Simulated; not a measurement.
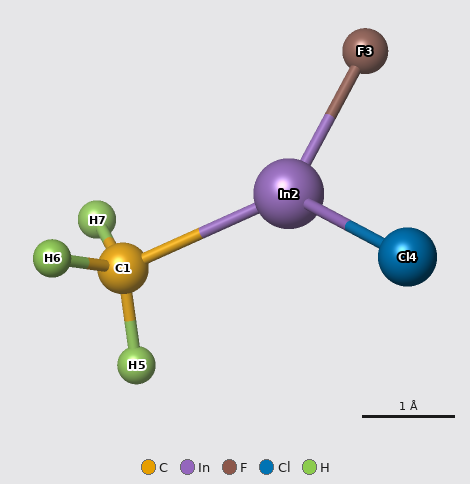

Figure 1. The input geometry (ball-and-stick view, seen at a tilt; atoms are numbered from 1 in the order of the input). Sticks mark near contacts.

**CH₃ClFIn (charge +1): geometry relaxation**

System: CH₃ClFIn, charge +1, multiplicity 2.
Method: B3LYP/def2-SVP, UKS, core potentials def2-SVP.

The geometry comes from this level: PBE0-D4/def2-TZVP. Figures and captions count atoms from 1; the log counts them from 0 in places.

## The input
```yaml
crystal:
  periodic: [false, false, false]
  atoms:
    - {symbol: C, position_ang: [-0.390800, 0.951400, 0.427300]}
    - {symbol: In, position_ang: [0.391000, -0.846100, -0.384300]}
    - {symbol: F, position_ang: [2.306000, -1.125500, -0.600500]}
    - {symbol: Cl, position_ang: [-0.728400, -2.728700, -1.135500]}
    - {symbol: H, position_ang: [-1.112900, 1.373000, -0.270800]}
    - {symbol: H, position_ang: [-0.891300, 0.725700, 1.368500]}
    - {symbol: H, position_ang: [0.426300, 1.650400, 0.595200]}
basis:
  gaussian:
    orbitals: def2-SVP
magnetization:
  spin_polarized: true
  initial_magnetization: 1
hamiltonian:
  xc: {name: B3LYP}
total_charge: 1
relax: {}
```

Machine: 1 thread of Arm Neoverse N1, 24 GiB of memory available, shared host.

Launch command:
```bash
dft run in.yaml --threads 1 --pin off --max-ram 3480MiB --events-out events.jsonl --progress --plain --runs-dir runs
```

## The program's output
```
The last accepted step is kept in runs//last_step.txt (removed where the run ends without a failure and the disk answers)
Functional definition: B3LYP
  name "B3LYP"
  parameter a0 = 0.2
  parameter ax = 0.72
  parameter ac = 0.81
  exchange = (1 - a0 - ax)*slater_x + ax*b88_x + a0*exact_x
  correlation = (1 - ac)*vwn_rpa_c + ac*lyp_c
1000 factors; integrals over basis functions are off by at most 2.4e-4 eV
mean field evaluation 1: about -21468.3255 eV, gradient 6.3e1 eV
mean field evaluation 2: about -21286.2213 eV, gradient 1.8e2 eV
mean field evaluation 4: about -21480.8597 eV, gradient 2.7e1 eV
mean field evaluation 8: about -21485.9427 eV, gradient 7.0e-1 eV
mean field evaluation 16: about -21485.9683 eV, gradient 6.0e-3 eV
mean field evaluation 32: about -21485.8422 eV, gradient 1.4e0 eV
mean field -21485.96829180 eV, -789.5947710111 hartree, gradient 7.0e-7 eV, S^2 0.760566; 6 other end points of the search recorded, 0 dependent functions left out
the calculation of the forces begins
reference -21485.96854545 eV, -789.5947803326 hartree; 28, 27 occupied and 59, 60 virtual orbitals, 1000 factors
relax step   1: F+E_penalty+E_count = -21485.96829180 eV  Δ(F+E_penalty+E_count) = +0.000e0 eV  max|allowed force component| = 1.621e0 eV/Å  Δτ_max = 0.0000 Å  (134 SCF iters, accepted)
these checks for a lower state are left out or cut short: starts, cluster_reference, orbital_swaps, neighbouring_geometries, increment
1000 factors; integrals over basis functions are off by at most 3.0e-4 eV
mean field -21486.22575469 eV, -789.6042325980 hartree, gradient 2.2e-5 eV, S^2 0.764536; 0 other end points of the search recorded, 0 dependent functions left out
the calculation of the forces begins
reference -21486.22600885 eV, -789.6042419382 hartree; 28, 27 occupied and 59, 60 virtual orbitals, 1000 factors
relax step   2: F+E_penalty+E_count = -21486.22575469 eV  Δ(F+E_penalty+E_count) = -2.575e-1 eV  max|allowed force component| = 9.875e-1 eV/Å  Δτ_max = 0.1487 Å  (48 SCF iters, accepted)
these checks for a lower state are left out or cut short: starts, cluster_reference, orbital_swaps, neighbouring_geometries, increment
1000 factors; integrals over basis functions are off by at most 3.3e-4 eV
mean field -21486.37898204 eV, -789.6098635992 hartree, gradient 3.0e-5 eV, S^2 0.765797; 0 other end points of the search recorded, 0 dependent functions left out
the calculation of the forces begins
reference -21486.37923652 eV, -789.6098729511 hartree; 28, 27 occupied and 59, 60 virtual orbitals, 1000 factors
relax step   3: F+E_penalty+E_count = -21486.37898204 eV  Δ(F+E_penalty+E_count) = -1.532e-1 eV  max|allowed force component| = 9.032e-1 eV/Å  Δτ_max = 0.1940 Å  (44 SCF iters, accepted)
these checks for a lower state are left out or cut short: starts, cluster_reference, orbital_swaps, neighbouring_geometries, increment
1000 factors; integrals over basis functions are off by at most 3.4e-4 eV
mean field evaluation 64: about -21486.4513 eV, gradient 4.8e-1 eV
mean field -21486.48242650 eV, -789.6136651129 hartree, gradient 1.2e-5 eV, S^2 0.760283; 0 other end points of the search recorded, 0 dependent functions left out
the calculation of the forces begins
reference -21486.48268026 eV, -789.6136744386 hartree; 28, 27 occupied and 59, 60 virtual orbitals, 1000 factors
relax step   4: F+E_penalty+E_count = -21486.48242650 eV  Δ(F+E_penalty+E_count) = -1.034e-1 eV  max|allowed force component| = 5.860e-1 eV/Å  Δτ_max = 0.1921 Å  (40 SCF iters, accepted)
these checks for a lower state are left out or cut short: starts, cluster_reference, orbital_swaps, neighbouring_geometries, increment
1000 factors; integrals over basis functions are off by at most 3.3e-4 eV
mean field -21486.53151764 eV, -789.6154691791 hartree, gradient 1.4e-5 eV, S^2 0.756695; 0 other end points of the search recorded, 0 dependent functions left out
the calculation of the forces begins
reference -21486.53177053 eV, -789.6154784728 hartree; 28, 27 occupied and 59, 60 virtual orbitals, 1000 factors
relax step   5: F+E_penalty+E_count = -21486.53151764 eV  Δ(F+E_penalty+E_count) = -4.909e-2 eV  max|allowed force component| = 2.753e-1 eV/Å  Δτ_max = 0.1281 Å  (34 SCF iters, accepted)
these checks for a lower state are left out or cut short: starts, cluster_reference, orbital_swaps, neighbouring_geometries, increment
1000 factors; integrals over basis functions are off by at most 3.3e-4 eV
mean field -21486.53686510 eV, -789.6156656946 hartree, gradient 2.2e-5 eV, S^2 0.756869; 0 other end points of the search recorded, 0 dependent functions left out
the calculation of the forces begins
reference -21486.53711788 eV, -789.6156749840 hartree; 28, 27 occupied and 59, 60 virtual orbitals, 1000 factors
relax step   6: F+E_penalty+E_count = -21486.53686510 eV  Δ(F+E_penalty+E_count) = -5.347e-3 eV  max|allowed force component| = 1.203e-1 eV/Å  Δτ_max = 0.0376 Å  (34 SCF iters, accepted)
these checks for a lower state are left out or cut short: starts, cluster_reference, orbital_swaps, neighbouring_geometries, increment
1000 factors; integrals over basis functions are off by at most 3.4e-4 eV
mean field -21486.54122353 eV, -789.6158258641 hartree, gradient 2.5e-5 eV, S^2 0.757077; 0 other end points of the search recorded, 0 dependent functions left out
the calculation of the forces begins
reference -21486.54147556 eV, -789.6158351260 hartree; 28, 27 occupied and 59, 60 virtual orbitals, 1000 factors
relax step   7: F+E_penalty+E_count = -21486.54122353 eV  Δ(F+E_penalty+E_count) = -4.358e-3 eV  max|allowed force component| = 6.099e-2 eV/Å  Δτ_max = 0.1043 Å  (35 SCF iters, accepted)
these checks for a lower state are left out or cut short: starts, cluster_reference, orbital_swaps, neighbouring_geometries, increment
1000 factors; integrals over basis functions are off by at most 3.5e-4 eV
mean field evaluation 96: about -21486.5427 eV, gradient 4.2e-5 eV
mean field -21486.54265196 eV, -789.6158783578 hartree, gradient 2.2e-5 eV, S^2 0.756966; 0 other end points of the search recorded, 0 dependent functions left out
the calculation of the forces begins
reference -21486.54290412 eV, -789.6158876247 hartree; 28, 27 occupied and 59, 60 virtual orbitals, 1000 factors
relax step   8: F+E_penalty+E_count = -21486.54265196 eV  Δ(F+E_penalty+E_count) = -1.428e-3 eV  max|allowed force component| = 4.172e-2 eV/Å  Δτ_max = 0.0345 Å  (34 SCF iters, accepted)
these checks for a lower state are left out or cut short: starts, cluster_reference, orbital_swaps, neighbouring_geometries, increment
1000 factors; integrals over basis functions are off by at most 3.5e-4 eV
mean field -21486.54316536 eV, -789.6158972249 hartree, gradient 2.1e-5 eV, S^2 0.756912; 0 other end points of the search recorded, 0 dependent functions left out
the calculation of the forces begins
reference -21486.54341742 eV, -789.6159064880 hartree; 28, 27 occupied and 59, 60 virtual orbitals, 1000 factors
relax step   9: F+E_penalty+E_count = -21486.54316536 eV  Δ(F+E_penalty+E_count) = -5.134e-4 eV  max|allowed force component| = 3.892e-2 eV/Å  Δτ_max = 0.0253 Å  (35 SCF iters, accepted)
these checks for a lower state are left out or cut short: starts, cluster_reference, orbital_swaps, neighbouring_geometries, increment
1000 factors; integrals over basis functions are off by at most 3.5e-4 eV
mean field -21486.54330003 eV, -789.6159021740 hartree, gradient 1.3e-5 eV, S^2 0.756920; 0 other end points of the search recorded, 0 dependent functions left out
the calculation of the forces begins
reference -21486.54355212 eV, -789.6159114381 hartree; 28, 27 occupied and 59, 60 virtual orbitals, 1000 factors
relax step  10: F+E_penalty+E_count = -21486.54330003 eV  Δ(F+E_penalty+E_count) = -1.347e-4 eV  max|allowed force component| = 3.847e-3 eV/Å  Δτ_max = 0.0114 Å  (30 SCF iters, accepted)
1000 factors; integrals over basis functions are off by at most 3.5e-4 eV
mean field evaluation 128: about -21486.5433 eV, gradient 5.9e-3 eV
```

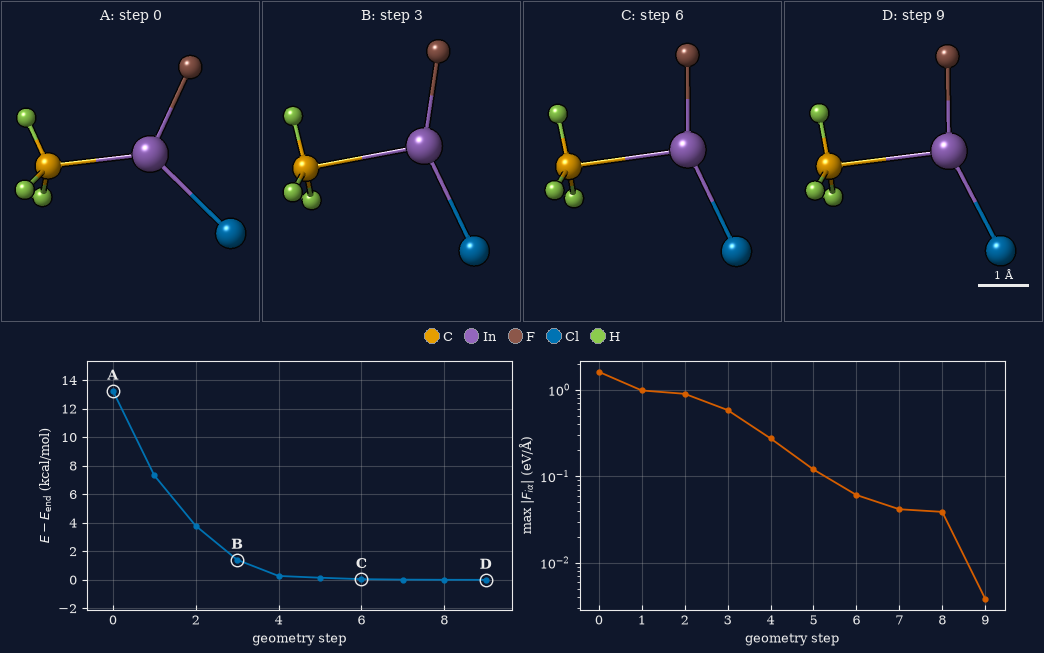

Figure 2. Frames of the relaxation (ball-and-stick view, seen at a tilt) above the curves, on which the letters mark them (the first geometry is step 0 here and step 1 in the log).

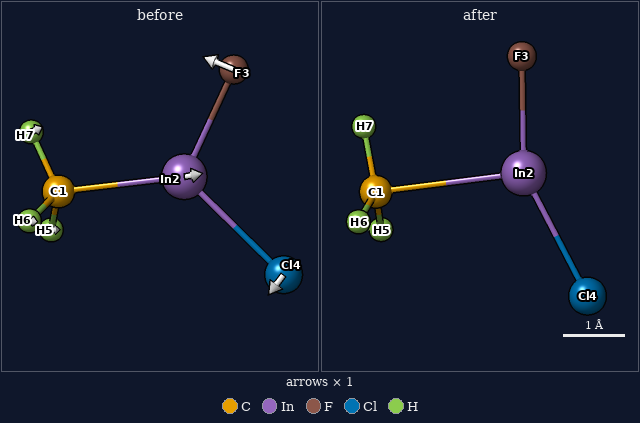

Figure 3. Before (left) and after (right) the relaxation, at one scale (ball-and-stick view, seen at a tilt). The white arrows give the displacements, at true length. The largest move after the best rigid fit is that of F3, 0.58 Å. By element the largest moves are F 0.58 Å, Cl 0.44 Å, In 0.33 Å, H 0.23 Å, C 0.04 Å. Among the contacts that change: C1–In2 2.122 → 2.496 Å, In2–Cl4 2.316 → 2.288 Å, In2–F3 1.947 → 1.922 Å, C1–H5 1.089 → 1.097 Å. Among the angles that change: F3–In2–Cl4 108.8° → 153.1°, C1–In2–F3 121.8° → 96.1°, C1–In2–Cl4 129.4° → 110.9°. The energy falls by 13.3 kcal/mol in 9 geometry steps. The largest force component goes from 1.6 to 0.0038 eV/Å. (Atoms are counted from 1 in the order of the input.)

```
mean field -21486.54330003 eV, -789.6159021740 hartree, gradient 1.3e-5 eV, S^2 0.756920; 1 other end points of the search recorded, 0 dependent functions left out
the calculation of the forces begins
reference -21486.54355212 eV, -789.6159114381 hartree; 28, 27 occupied and 59, 60 virtual orbitals, 1000 factors
Total energy: -21486.54355212 eV, -789.6159114381 hartree
Atom 0 at    -0.402664     0.989432     0.445868 Å, force     0.000021     0.000517     0.001104 eV/Å
Atom 1 at     0.527655    -1.120337    -0.509220 Å, force     0.003631     0.000712     0.000120 eV/Å
Atom 2 at     2.373235    -0.597673    -0.395545 Å, force     0.000274     0.000728    -0.000458 eV/Å
Atom 3 at    -1.148235    -2.585020    -1.038452 Å, force    -0.003847    -0.003844    -0.000908 eV/Å
Atom 4 at    -1.066198     1.268474    -0.382213 Å, force     0.000720     0.000794    -0.000793 eV/Å
Atom 5 at    -0.859171     0.565397     1.349247 Å, force    -0.000765    -0.000050     0.000165 eV/Å
Atom 6 at     0.575278     1.479928     0.530216 Å, force    -0.000034     0.001143     0.000771 eV/Å
Dipole moment:    -0.491214     0.636540     0.302266 e Å
```

## Trajectory as extended XYZ (Å, eV, eV/Å), 10 frames, from step=1 to step=10
```
7
Properties=species:S:1:pos:R:3:forces:R:3 step=1 energy=-21485.96829
C    -0.3908    0.9514    0.4273   -0.8926   1.6215   0.7488
In    0.3910   -0.8461   -0.3843    1.0539  -0.3277  -0.1938
F     2.3060   -1.1255   -0.6005    0.0592   0.1908   0.0794
Cl   -0.7284   -2.7287   -1.1355   -0.6530  -0.6576  -0.2488
H    -1.1129    1.3730   -0.2708   -0.2059  -0.1805  -0.5867
H    -0.8913    0.7257    1.3685   -0.0802  -0.5594   0.3349
H     0.4263    1.6504    0.5952    0.7187  -0.0870  -0.1338
7
Properties=species:S:1:pos:R:3:forces:R:3 step=2 energy=-21486.22575
C    -0.4223    0.9829    0.4422   -0.3821   0.9834   0.4538
In    0.4430   -0.8621   -0.3939    0.6438  -0.9875  -0.4570
F     2.3845   -1.0082   -0.5536   -0.3737   0.1476   0.0826
Cl   -0.8704   -2.7272   -1.1273    0.0389   0.3364   0.1423
H    -1.1291    1.3494   -0.3195    0.0810  -0.1541  -0.0104
H    -0.8958    0.6683    1.3873    0.0710  -0.1084  -0.1310
H     0.4900    1.5970    0.5647   -0.0788  -0.2174  -0.0803
7
Properties=species:S:1:pos:R:3:forces:R:3 step=3 energy=-21486.37898
C    -0.4548    1.0074    0.4547   -0.1018   0.2866   0.1344
In    0.5591   -0.9423   -0.4343   -0.1195  -0.9032  -0.3795
F     2.4987   -0.9339   -0.5267   -0.3619   0.1449   0.0797
Cl   -1.0296   -2.6281   -1.0773    0.4955   0.7218   0.2838
H    -1.1478    1.3013   -0.3542    0.1670  -0.1244   0.1485
H    -0.9108    0.6121    1.3811    0.1162   0.0291  -0.2302
H     0.4851    1.5837    0.5566   -0.1955  -0.1549  -0.0368
7
Properties=species:S:1:pos:R:3:forces:R:3 step=4 energy=-21486.48243
C    -0.4566    1.0007    0.4521   -0.0675  -0.0804  -0.0396
In    0.6182   -1.0417   -0.4788   -0.1413  -0.5047  -0.2086
F     2.5461   -0.8042   -0.4733   -0.5251   0.0288   0.0380
Cl   -1.1606   -2.5013   -1.0171    0.5860   0.5313   0.1984
H    -1.1360    1.2372   -0.3855    0.1564  -0.0418   0.1868
H    -0.8989    0.5496    1.3575    0.0996   0.1052  -0.1786
H     0.4878    1.5601    0.5451   -0.1080  -0.0384   0.0036
7
Properties=species:S:1:pos:R:3:forces:R:3 step=5 energy=-21486.53152
C    -0.4304    0.9816    0.4403    0.2753   0.1365   0.0362
In    0.6015   -1.1190   -0.5184   -0.0072   0.1230   0.0667
F     2.4727   -0.7120   -0.4232    0.0134   0.0304   0.0043
Cl   -1.1760   -2.4708   -0.9980   -0.0656  -0.0738  -0.0346
H    -1.1001    1.2217   -0.3869   -0.1430  -0.0065  -0.1630
H    -0.8583    0.5279    1.3366   -0.0918  -0.1155   0.1274
H     0.4904    1.5708    0.5496    0.0190  -0.0941  -0.0369
7
Properties=species:S:1:pos:R:3:forces:R:3 step=6 energy=-21486.53686
C    -0.4299    0.9827    0.4422    0.1203   0.0220   0.0037
In    0.5951   -1.1131   -0.5031   -0.0462   0.0645   0.0179
F     2.4646   -0.6946   -0.4254    0.0223   0.0311   0.0159
Cl   -1.1715   -2.4764   -1.0061   -0.0312  -0.0469  -0.0150
H    -1.1019    1.2240   -0.3875   -0.0472   0.0017  -0.0656
H    -0.8669    0.5366    1.3418   -0.0310  -0.0402   0.0566
H     0.5104    1.5410    0.5382    0.0130  -0.0323  -0.0135
7
Properties=species:S:1:pos:R:3:forces:R:3 step=7 energy=-21486.54122
C    -0.4064    0.9749    0.4415   -0.0570   0.0280   0.0051
In    0.5542   -1.1062   -0.5115   -0.0363  -0.0610   0.0041
F     2.4080   -0.6179   -0.3832   -0.0158  -0.0091  -0.0132
Cl   -1.1755   -2.5207   -1.0280    0.0608   0.0233   0.0008
H    -1.0862    1.2197   -0.3858    0.0346   0.0183   0.0244
H    -0.8504    0.5517    1.3531    0.0445   0.0173  -0.0274
H     0.5564    1.4986    0.5137   -0.0308  -0.0168   0.0063
7
Properties=species:S:1:pos:R:3:forces:R:3 step=8 energy=-21486.54265
C    -0.4060    0.9839    0.4413   -0.0372   0.0019   0.0049
In    0.5428   -1.1190   -0.5007    0.0220   0.0079  -0.0170
F     2.3929   -0.6075   -0.3899   -0.0404  -0.0166   0.0010
Cl   -1.1612   -2.5510   -1.0359    0.0146  -0.0057   0.0028
H    -1.0837    1.2536   -0.3798    0.0417  -0.0027   0.0182
H    -0.8523    0.5536    1.3479    0.0261   0.0203  -0.0115
H     0.5673    1.4866    0.5170   -0.0269  -0.0051   0.0016
7
Properties=species:S:1:pos:R:3:forces:R:3 step=9 energy=-21486.54316
C    -0.4019    0.9861    0.4436   -0.0094   0.0148   0.0077
In    0.5306   -1.1196   -0.5081   -0.0364  -0.0160  -0.0056
F     2.3742   -0.5970   -0.3885    0.0389   0.0061  -0.0003
Cl   -1.1532   -2.5748   -1.0394    0.0034  -0.0040  -0.0012
H    -1.0710    1.2613   -0.3813    0.0009  -0.0011   0.0003
H    -0.8520    0.5614    1.3500   -0.0011   0.0005  -0.0013
H     0.5732    1.4828    0.5234    0.0037  -0.0002   0.0004
7
Properties=species:S:1:pos:R:3:forces:R:3 step=10 energy=-21486.54330
C    -0.4027    0.9894    0.4459    0.0000   0.0005   0.0011
In    0.5277   -1.1203   -0.5092    0.0036   0.0007   0.0001
F     2.3732   -0.5977   -0.3955    0.0003   0.0007  -0.0005
Cl   -1.1482   -2.5850   -1.0385   -0.0038  -0.0038  -0.0009
H    -1.0662    1.2685   -0.3822    0.0007   0.0008  -0.0008
H    -0.8592    0.5654    1.3492   -0.0008  -0.0001   0.0002
H     0.5753    1.4799    0.5302    0.0000   0.0011   0.0008
```

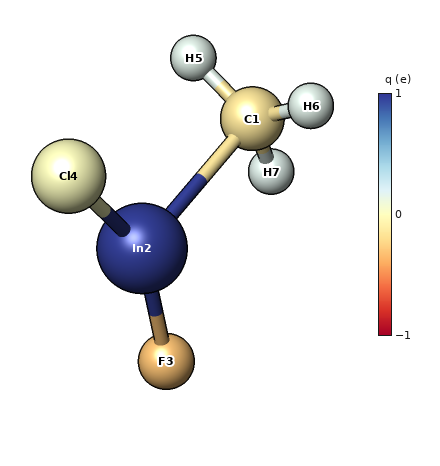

Figure 4. Mulliken charges, as the colour of each atom (ball-and-stick view, seen at a tilt; atoms are numbered from 1 in the order of the input). By element: C −0.15, In +0.97, F −0.31, Cl 0.00 and H +0.16 to +0.17 e.

## Summary

| quantity | value |
| --- | --- |
| outcome | converged |
| total energy | −789.615911 hartree |
| basis functions | 87 |
| largest force | 0.006 eV/Å |
| ⟨S²⟩ | 0.757 |
| SCF solution under orbital rotations | stable |
| wall time | 2.4 min |
| peak memory | 0.26 GiB |
